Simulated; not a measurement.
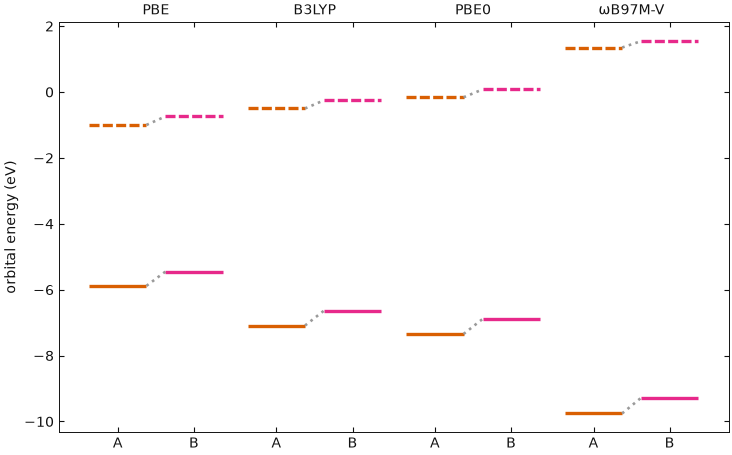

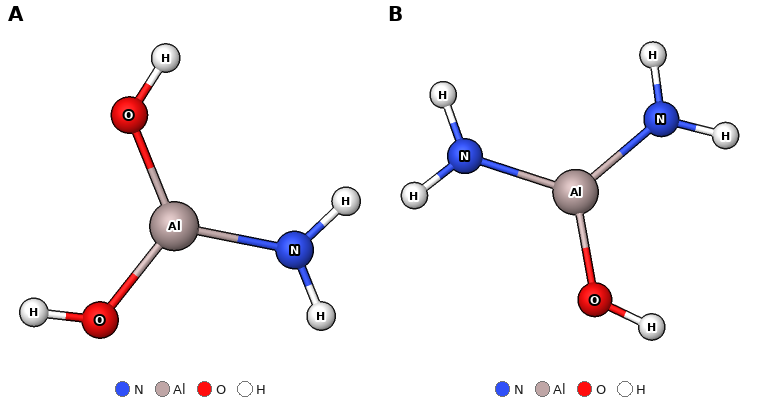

One change: A, AlNH₄O₂ (SMILES [NH2][Al]([OH])[OH]), becomes B, AlN₂H₅O (SMILES [NH2][Al]([NH2])[OH]). OH on Al is replaced by NH₂. HOMO (solid) and LUMO (dashed) computed in def2-TZVPP at PBE0-D4/def2-TZVP geometries, both minima by their frequencies, gas phase. Empty levels above zero depend strongly on the basis.

What does the change do to HOMO and LUMO?

Answer. PBE: the HOMO rises by 0.43 eV, the LUMO rises by 0.26 eV, and the separation goes from 4.88 to 4.71 eV. B3LYP: the HOMO rises by 0.45 eV, the LUMO rises by 0.25 eV, and the separation goes from 6.59 to 6.38 eV. PBE0: the HOMO rises by 0.46 eV, the LUMO rises by 0.24 eV, and the separation goes from 7.18 to 6.97 eV. ωB97M-V: the HOMO rises by 0.48 eV, the LUMO rises by 0.20 eV, and the separation goes from 11.11 to 10.82 eV.

Do the functionals agree on the effect?

Answer. They agree on the direction for both levels; the HOMO shift lies between 0.43 and 0.48 eV and the LUMO shift between 0.20 and 0.26 eV, while the separations themselves differ by up to 6.2 eV between functionals.
